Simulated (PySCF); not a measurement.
Polarizability calculation of ZnBN₂H₂F

System: ZnBN₂H₂F.
Method: B3LYP/ANO-RCC-MB, RKS, sfX2C (PySCF 2.14.0).

The run did not end well. The geometry comes from this level: GFN2-xTB.

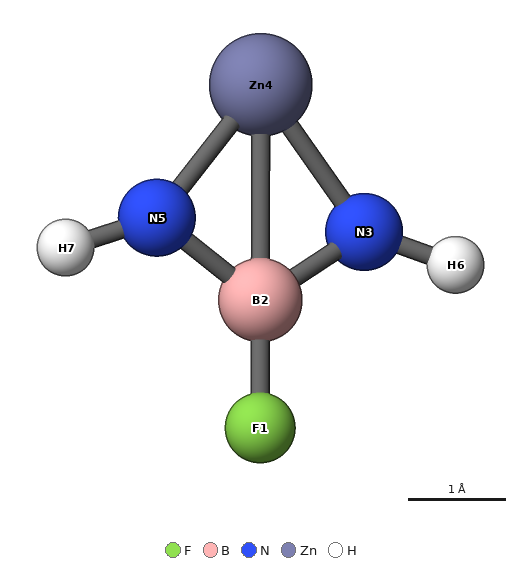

**Figure 1.** The input geometry (ball-and-stick view, seen at a tilt; atoms are numbered from 1 in the order of the input). Sticks mark near contacts. Bond lengths as drawn: B–F 1.34 Å, B–N 1.42 Å, B–Zn 2.25 Å, H–N 1.01 Å and N–Zn 1.88 Å.

## Input (input.py)
```python
import numpy
from pyscf import gto, dft
from pyscf.prop.polarizability import rks

mol = gto.Mole()
mol.atom = [
    ('F', (-0.281010, 1.077320, -1.443290)),
    ('B', (-0.075130, 0.288160, -0.384780)),
    ('N', (1.144360, -0.402820, -0.144150)),
    ('Zn', (0.272850, -1.042600, 1.397000)),
    ('N', (-1.050800, 0.049420, 0.621080)),
    ('H', (1.827440, -0.619540, -0.851760)),
    ('H', (-1.837710, 0.650060, 0.805900)),
]
mol.verbose = 3
mol.max_memory = 1860
mol.basis = 'ano-rcc-mb'
mol.build()

mf = dft.RKS(mol, xc='b3lyp')
mf = mf.sfx2c1e()
mf.grids.level = 4
mf.conv_tol = 1e-10
mf.kernel()
if not mf.converged:
    mf = mf.newton().run(mf.mo_coeff, mf.mo_occ)

e_tot = mf.e_tot
print('E(%s) = %.9f' % ('B3LYP', e_tot))
pol = rks.Polarizability(mf)
alpha = pol.polarizability()
print('isotropic polarizability %.4f bohr^3' % (numpy.trace(alpha) / 3))
alpha_w = pol.polarizability_with_freq(freq=0.0774)
```

Run on 1 thread of Intel Xeon @ 2.70GHz, 189 GiB of memory available, shared host.

Launch command:
```bash
OMP_NUM_THREADS=1 python input.py
```

## Log
```
converged SCF energy = -2031.43976267524
E(B3LYP) = -2031.439762675
isotropic polarizability 35.5423 bohr^3
```

## What the run reported

| quantity | value |
| --- | --- |
| outcome | stopped at the time limit |
| basis functions | 40 |
| wall time | 3.8 min |
| peak memory | 0.31 GiB |

The run was cut off by its time limit, so the output is incomplete.
